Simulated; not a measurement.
# C$_{2}$H$_{3}$SbSi (SMILES C[C]1=[Si]=[Sb]1): what the fields show

```xyz
7

C    -0.7424    1.0515    0.2700
C    -1.2069    0.0199   -0.6966
Sb   -1.6324    0.0033   -2.7170
Si   -1.6643   -1.7369   -0.8201
H    -0.8193    2.0824   -0.1088
H    -1.2965    0.9768    1.2225
H     0.3187    0.8644    0.5192
```

Geometry: B3LYP-D3(BJ)/def2-SVP; core potentials replace the inner electrons of Sb.

The calculation used isolated molecule in a Gaussian basis; Kohn-Sham density functional theory, functional PBE0.

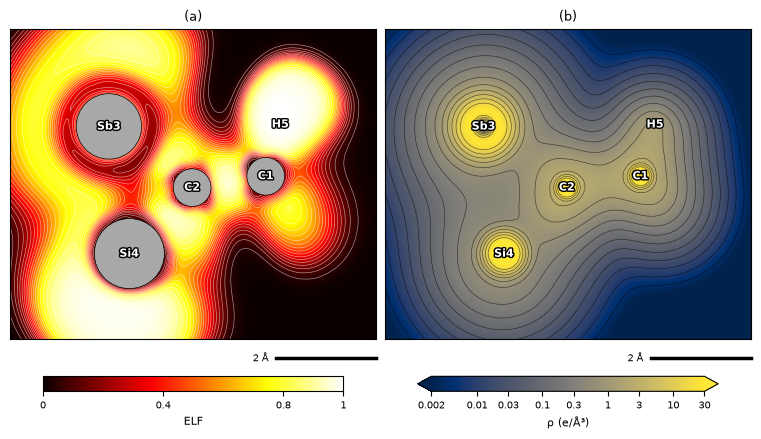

Figure 1. (a) electron localisation function; (b) electron density on the plane of atoms C1, C2 and Sb3. Grey discs cover the atomic cores in the ELF map.

> Interpret the plot.

- The section cuts through C, Sb, Si and H sites.
- C–C (1.49 Å): the density is about 1.8 e/Å³ at the midpoint; the ELF peaks at about 0.95 between the atoms, as expected for localised, covalent bonding.
- C–Si (1.82 Å): ρ at the midpoint is about 0.97 e/Å³; the ELF peaks at about 0.95 between the atoms; a shared electron pair.
- C–Sb (2.06 Å): ρ is about 0.8 e/Å³ halfway; the ELF peaks at about 0.85 in the valence shell of C, 0.7 Å from its nucleus, and drops to about 0.20 between the two atoms.
- Si–Sb (2.57 Å): the density is about 0.44 e/Å³ at the midpoint; the ELF is about 0.45 at the midpoint.
- C–H (1.10 Å): ρ is about 2 e/Å³ halfway; the ELF climbs to about 1 towards the hydrogen, as it does in any bond to H: an ordinary covalent bond to hydrogen.
- The ELF also peaks beside Si4 and Sb3, away from the bonds: lone-pair regions.

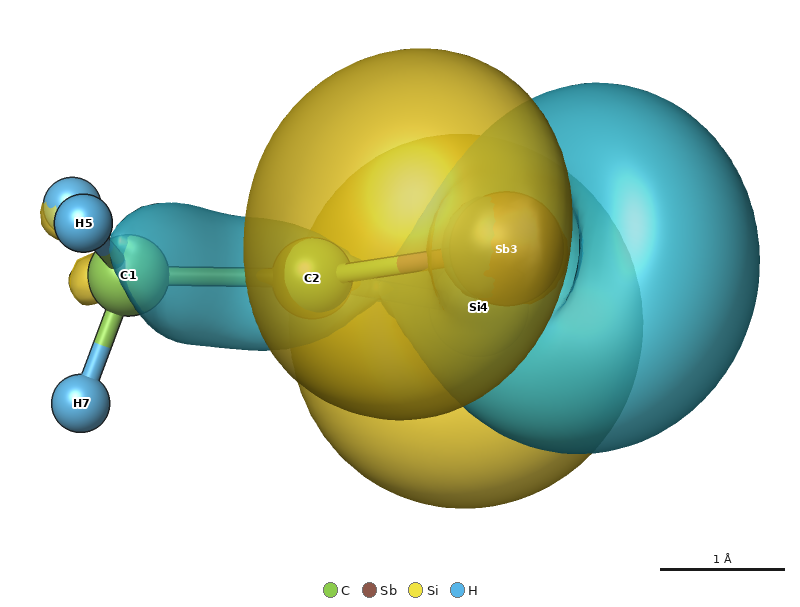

Figure 2. One frontier orbital at ±0.08 Å⁻³ᐟ² (yellow and cyan are the two phases), seen from one side.

> Which orbital is it: HOMO or LUMO?

The HOMO, at −5.87 eV. It lies mainly on Sb3 (about 55 %), Si4 (about 35 %) and C2 (about 5 %).

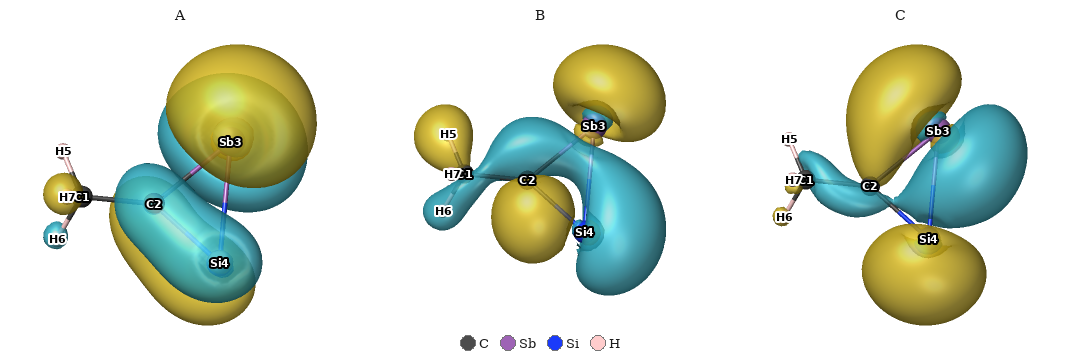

Figure 3. Three frontier orbitals at ±0.08 Å⁻³ᐟ² (yellow and cyan are the two phases), in no order.

> Order the three orbitals by energy and name them.

B is the HOMO−1 (−6.80 eV). Its weight (Hirshfeld) is mainly on Si4 (about 35 %), Sb3 (about 30 %) and C2 (about 25 %). C is the HOMO (−5.87 eV). By Hirshfeld shares it lies mainly on Sb3 (about 55 %), Si4 (about 35 %) and C2 (about 5 %). A is the LUMO (−2.73 eV). Its weight (Hirshfeld) is mainly on Sb3 (about 65 %), Si4 (about 20 %) and C2 (about 15 %).

> What is the HOMO–LUMO gap?

3.14 eV between the orbital energies.

Timing: the run behind this (7 atoms in its input) needed 13 s of wall time on one thread of Intel Xeon Platinum 8259CL (Skylake/Cascade Lake). Launch command: `dft run input.yaml --threads 1 --pin off --max-ram 2610MiB --events-out events.jsonl --progress --plain --runs-dir runs`. The host was shared, so the time is rough. The program was a development build.
